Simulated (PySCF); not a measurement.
C2H7AlO, SMILES `C[Al](C)O`.

Method: 6-31+G* basis; geometry: GFN2-xTB; program: PySCF. No frequency check shows the geometry to be a minimum.

Coordinates in Å:

```
C1       1.7685   -0.8798   -0.0009
Al2      0.0002    0.0524    0.0048
C3      -1.7672   -0.8820   -0.0009
O4      -0.0017    1.6999   -0.0016
H5       2.4166   -0.5078    0.7973
H6       2.3072   -0.7058   -0.9364
H7       1.6844   -1.9603    0.1235
H8      -1.6817   -1.9624    0.1235
H9      -2.4157   -0.5108    0.7973
H10     -2.3061   -0.7088   -0.9364
H11     -0.0021    2.6458   -0.0075
```

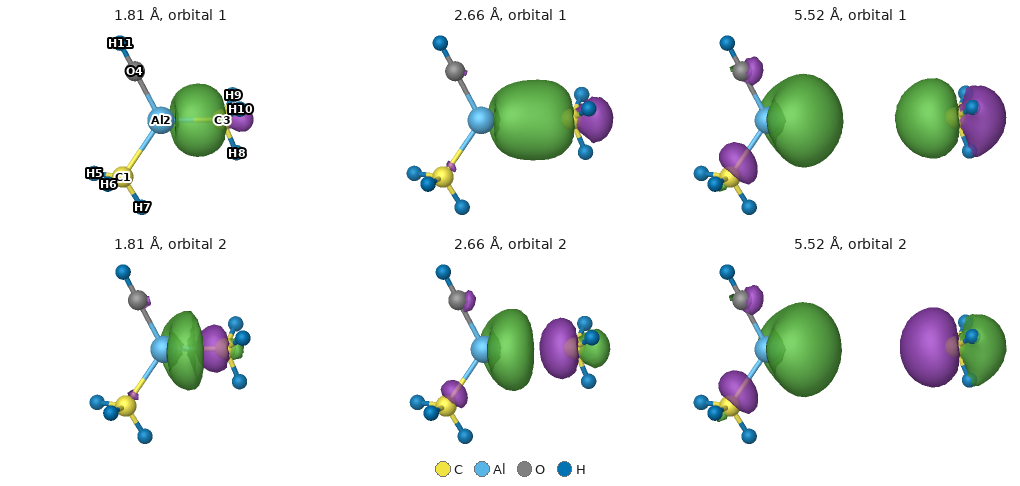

Rigid stretch of the Al2–C3 bond. The two CASSCF(2,2) natural orbitals nearest half filling (orbital 1 the more occupied).

Question: How do the occupations change along the stretch?

Answer: 1.81 Å: 1.99 and 0.01; 2.66 Å: 1.92 and 0.08; 5.52 Å: 1.08 and 0.92. At the longest distance computed (5.52 Å) they are 1.08 and 0.92, and the effective number of unpaired electrons is 2.0.

Question: Where does the UHF solution part from RHF?

Answer: Between 2.66 Å (⟨S²⟩ = 0, the two coincide) and 3.05 Å (⟨S²⟩ = 0.58); at 5.52 Å ⟨S²⟩ is 1.01 and UHF lies 3.8 eV below RHF.

Question: How much energy does the stretch cost?

Answer: By CASSCF, 3.4 eV from the lowest point of the scan (1.97 Å) to 5.52 Å; RHF gives 6.7 eV from its own lowest point. The fragments aren't relaxed and dynamic correlation is missing, so this isn't a bond dissociation energy.

Run time: 2.7 min on 1 thread of Intel(R) Xeon(R) Platinum 8259CL CPU @ 2.50GHz (Skylake/Cascade Lake), with other jobs on the host, peak memory 0.39 GiB.
